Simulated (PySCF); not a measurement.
Run report: C₂H₅BF₃PSi, excited-state calculation

C₂H₅BF₃PSi, SMILES BP[SiH2]C(F)=C(F)F, computed with TDDFT PBE0/def2-SVPD, vertical, gas phase, core orbitals frozen in the response (PySCF 2.14.0).

The geometry comes from this level: GFN2-xTB. It belongs to a series of runs on one base structure; here: PBE0/def2-SVPD; 25 states; damp 0.2.

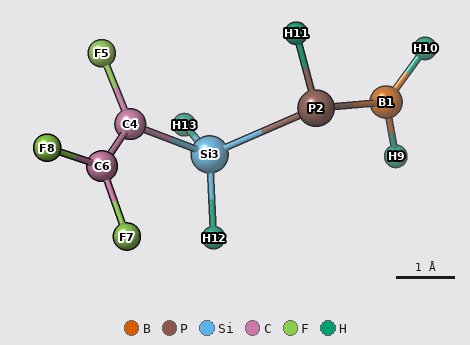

The structure (ball-and-stick view, seen at a tilt; atoms are numbered from 1 in the order of the input).

## Input
```
{"job": {"kind": "uv", "xc": "PBE0", "basis": "def2-SVPD", "nstates": 25, "ntriplets": 5, "tda": false, "scf": {"damp": 0.2}}, "charge": 0, "multiplicity": 1}
B      3.040249    -0.092219     0.295773
P      1.340233     0.056133     0.954311
Si    -0.034764    -0.358086    -0.738019
C     -1.684802     0.446009    -0.248160
F     -1.811190     1.762497    -0.520463
C     -2.693696    -0.170235     0.342938
F     -2.647751    -1.465364     0.640341
F     -3.859220     0.342923     0.714975
H      3.312310    -1.058511    -0.304360
H      3.862932     0.687208     0.575080
H      1.156720     1.412423     1.152322
H     -0.243673    -1.799884    -0.834487
H      0.258262     0.237593    -2.047979
```

The first line tells a small driver script what to run in PySCF; the rest is the geometry in Å.

Launched with:
```bash
OMP_NUM_THREADS=1 python <driver script> task.json out
```

## Output
```
damping 0.20 in the first 6 cycles
final grid: 119152 points
cycle   1  E = -1033.1582798717  dE =  9.406e-01  |g| = 6.745e-01  |ddm| = 4.444e+00
cycle   2  E = -1033.1593362198  dE = -1.056e-03  |g| = 6.865e-01  |ddm| = 1.268e+00
cycle   3  E = -1033.1535626516  dE =  5.774e-03  |g| = 7.009e-01  |ddm| = 1.222e+00
cycle   4  E = -1033.1315858692  dE =  2.198e-02  |g| = 7.930e-01  |ddm| = 1.324e+00
cycle   5  E = -1033.1188064705  dE =  1.278e-02  |g| = 8.190e-01  |ddm| = 1.446e+00
cycle   6  E = -1032.8197286659  dE =  2.991e-01  |g| = 1.519e+00  |ddm| = 2.091e+00
cycle   7  E = -1032.3688503203  dE =  4.509e-01  |g| = 2.092e+00  |ddm| = 3.296e+00
cycle   8  E = -1033.2453817161  dE = -8.765e-01  |g| = 7.519e-02  |ddm| = 2.156e+00
cycle   9  E = -1033.2455110477  dE = -1.293e-04  |g| = 6.937e-02  |ddm| = 2.679e-01
cycle  10  E = -1033.2466149086  dE = -1.104e-03  |g| = 1.839e-02  |ddm| = 1.128e-01
cycle  11  E = -1033.2466855573  dE = -7.065e-05  |g| = 4.507e-03  |ddm| = 2.239e-02
cycle  12  E = -1033.2466902299  dE = -4.673e-06  |g| = 1.419e-03  |ddm| = 8.283e-03
cycle  13  E = -1033.2466906878  dE = -4.579e-07  |g| = 4.555e-04  |ddm| = 2.517e-03
cycle  14  E = -1033.2466907359  dE = -4.810e-08  |g| = 1.202e-04  |ddm| = 6.711e-04
cycle  15  E = -1033.2466907389  dE = -2.978e-09  |g| = 4.376e-05  |ddm| = 2.105e-04
cycle  16  E = -1033.2466907393  dE = -3.795e-10  |g| = 2.060e-05  |ddm| = 8.085e-05
converged SCF energy = -1033.2466907393

Static polarisability (au): isotropic 97.271, principal 79.649 82.504 129.659

Singlet excitations
state   eV       nm        f      main configurations
  1   4.7304    262.1   0.00949   H->L 0.69, H-1->L 0.25
  2   4.9358    251.2   0.12054   H-1->L 0.69, H->L 0.27
  3   5.9321    209.0   0.01042   H-2->L 0.67, H-3->L 0.23
  4   6.1342    202.1   0.01222   H-3->L 0.57, H-2->L 0.12, H->L+2 0.08
  5   6.2102    199.6   0.00729   H-1->L+2 0.47, H->L+2 0.23, H->L+3 0.11
  6   6.2198    199.3   0.04158   H-1->L+1 0.43, H->L+2 0.22, H->L+1 0.15
  7   6.3471    195.3   0.04912   H-1->L+1 0.37, H-1->L+2 0.25, H->L+2 0.11
  8   6.5618    188.9   0.01270   H->L+3 0.40, H->L+1 0.19, H->L+4 0.19
  9   6.8252    181.7   0.23713   H->L+1 0.40, H->L+2 0.18, H->L+3 0.11
 10   6.8661    180.6   0.11400   H-1->L+3 0.62, H->L+1 0.12, H-1->L+4 0.08
 11   7.0512    175.8   0.01185   H->L+4 0.64, H->L+3 0.18, H-1->L+3 0.08
 12   7.1617    173.1   0.03183   H-1->L+4 0.48, H-4->L 0.26
 13   7.2456    171.1   0.02298   H-4->L 0.52, H-1->L+4 0.26
 14   7.4111    167.3   0.03222   H-5->L 0.76
 15   7.5193    164.9   0.02204   H-1->L+5 0.87
 16   7.5815    163.5   0.01541   H->L+7 0.43, H->L+6 0.25, H->L+5 0.14
 17   7.7243    160.5   0.08829   H->L+5 0.62, H->L+6 0.14
 18   7.7706    159.6   0.07781   H-1->L+6 0.26, H->L+6 0.26, H->L+7 0.20
 19   7.8175    158.6   0.00714   H-1->L+6 0.36, H-1->L+7 0.16, H->L+6 0.14
 20   7.8484    158.0   0.02096   H-6->L 0.63, H-2->L+2 0.14
 21   7.9475    156.0   0.02652   H-1->L+7 0.59, H-1->L+6 0.19
 22   7.9580    155.8   0.04604   H-2->L+1 0.57
 23   8.0387    154.2   0.05182   H-2->L+2 0.53, H-2->L+1 0.15, H-6->L 0.10
 24   8.2885    149.6   0.03022   H-3->L+1 0.58, H-3->L+2 0.11, H-2->L+2 0.11
 25   8.3856    147.9   0.00523   H-3->L+2 0.53, H-4->L+1 0.13, H-2->L+3 0.09

Triplet excitations (Tamm-Dancoff, eV): 3.5135 4.1921 4.7574 5.3346 5.5570
```

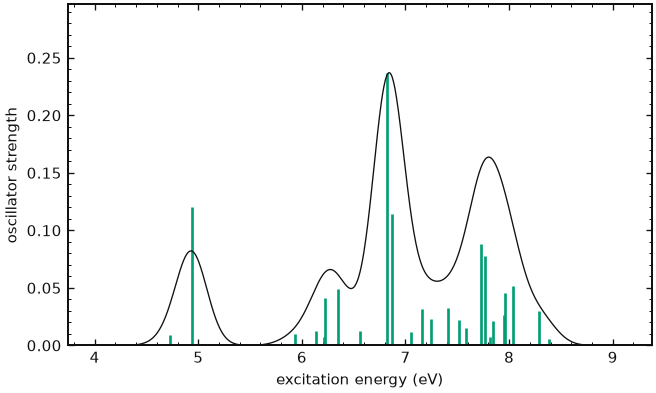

Computed excitations as sticks (degenerate states added up, dark ones marked on the axis), with a Gaussian envelope of 0.35 eV full width at half maximum, scaled to the tallest. Of the 25 states the lowest lies at 4.73 eV (f = 0.009); the strongest line is at 6.83 eV, or 182 nm (f = 0.237).

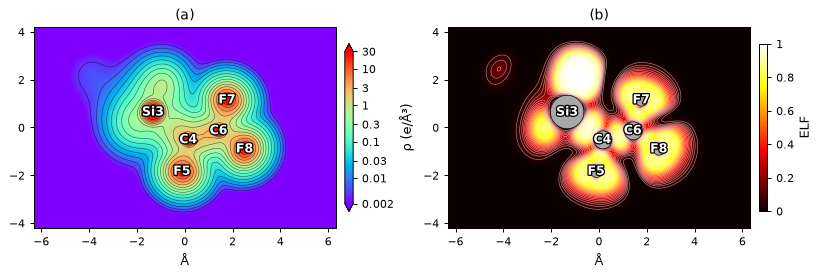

(a) electron density; (b) electron localisation function on the plane of atoms F5, C4 and C6. Grey discs, where drawn, cover atomic cores. The section cuts through Si, C and F sites. C–C (1.32 Å): ρ at the midpoint is about 2.4 e/Å³; the ELF peaks at about 0.90 between the atoms; a multiple bond by its length, whose ELF region spreads away from the axis. C–Si (1.90 Å): ρ is about 0.91 e/Å³ halfway; the ELF peaks at about 1 between the atoms (localised, shared-pair bonding).

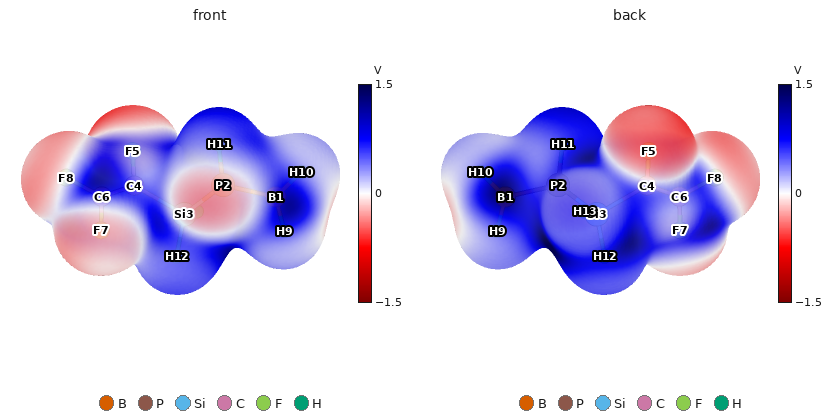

The molecular electrostatic potential painted on the density surface at 0.002 e/bohr³, seen face on and from behind; red is negative and blue positive. Its dipole moment is 1.13 D.

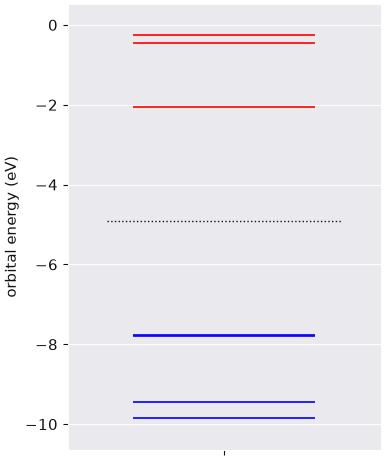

Orbital energies near the frontier; the dotted line parts filled from empty levels, and levels within 0.02 eV of each other stand side by side. Highest filled −7.77 eV, lowest empty −2.05 eV, 5.72 eV apart.

## Results in brief

- outcome: converged
- total energy: −1033.246691 hartree
- HOMO: −7.77 eV
- LUMO: −2.05 eV
- dipole moment: 1.13 D
- mean polarisability: 97.27 a.u.
- lowest singlet excitation: 4.73 eV
- hardware: 1 CPU thread, shared host
- wall time: 2.2 min
- peak memory: 0.88 GiB

## Remarks

Settings chosen away from the usual ones: PBE0/def2-SVPD; 25 states; damp 0.2.

Hardware used: one thread of Arm Neoverse N1. The machine was shared with other jobs.
